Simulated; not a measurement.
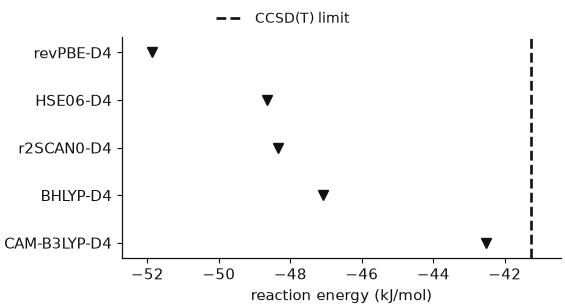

Electronic reaction energy of CH₅ClGeO₂ ([CH3][Ge]([OH])([OH])[Cl]) + H₂S (S) → GeH₃SO₂Cl ([OH][Ge]([OH])([SH])[Cl]) + CH₄ (C) (SMILES in brackets) at several levels (functionals in def2-TZVPP unless a basis is named), isolated molecules at PBE0-D4 triple-zeta geometries, minima by their frequencies, no zero-point or thermal terms. The line is frozen-core CCSD(T) at the basis limit (MP2 extrapolated from triple and quadruple zeta, plus CCSD(T) less MP2 in a smaller set).

> Which level comes closest to the line (CCSD(T) limit), and which misses most?

Closest CAM-B3LYP-D4 (−42.5 kJ/mol), against −41.3 kJ/mol; farthest revPBE-D4 (−51.9 kJ/mol).

> What range do the values span, the line included?

From −51.9 kJ/mol (revPBE-D4) to −41.3 kJ/mol (CCSD(T) limit).

Caveats: no scalar relativity up to krypton; outer-core shells are correlated without core-valence functions, which makes the correlated values less sure.
